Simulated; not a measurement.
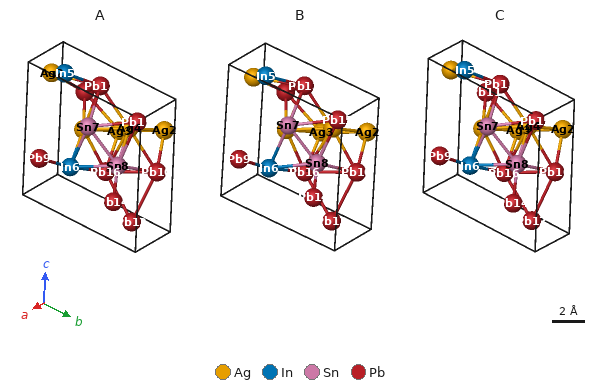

3 geometries from one relaxation of solid InAg2SnPb4 (a generated structure, set up in P1) (coarse preliminary run), in shuffled order. The picture is a ball-and-stick view of the cell of the calculation, reduced to other axes, seen slightly off an axis. Lengths and directions refer to the drawn axes.

Case: elements placed on the fcc lattice at random, relaxed further on a centred mesh.

Computed with DFT PBE, scalar-relativistic, plane waves, PAW. Set-up: plane-wave cutoff 420 eV; k-point mesh 3 × 3 × 3; occupations gaussian; smearing width 0.1 eV; no spin polarisation; cell and atoms relaxed; force threshold 0.04 eV/Å; at most 25 steps.

**Put them in the order of the run, from the start to the converged end.**

C, A, B. They are steps 0, 2, 6, at +0.234 eV per cell of the calculation, +68.0 meV per cell of the calculation relative to the last. Over 4 accepted moves (6 points after the start) the energy falls by 0.234 eV per cell of the calculation. The largest force component goes from 0.27 to 0.027 eV/Å. Pressure: 0.34 GPa at the start and 0.02 GPa at the end. The line search rejected the trial step at point 4 of the run. At 1 point the geometry stayed and the basis and grid were re-selected for the new cell (energy shift of 0.6 meV per cell of the calculation at most each time). The atom that moves furthest relative to the cell is a Pb atom (0.44 Å roughly along [1 0 3]). Largest moves by element: Pb 0.44 Å, Ag 0.32 Å, Sn 0.23 Å, In 0.13 Å. The drawn cell changes as follows: a 8.113 → 8.186 Å (+0.9 %), b 8.306 → 8.273 Å (−0.4 %), c 8.542 → 8.372 Å (−2.0 %), α 115.1° → 111.4°, β 98.2° → 101.5°, γ 113.4° → 113.8°; the volume changes by −0.6 %. Some distances before and after: Ag–Pb 4.255 → 3.415 Å, Ag–Pb 4.176 → 3.462 Å, Ag–Pb 3.840 → 3.245 Å, Pb–Sn 3.921 → 3.513 Å. Bond angles that change, for instance: Sn–Pb–Pb 114.7° → 131.0°, Pb–Pb–Pb 167.9° → 159.8°, Pb–Pb–Pb 108.5° → 100.9°. The space group stays P1 (No. 1). Cost: 4.7 min on 4 threads of Arm Neoverse V2 (shared host), peak memory 2.1 GiB.
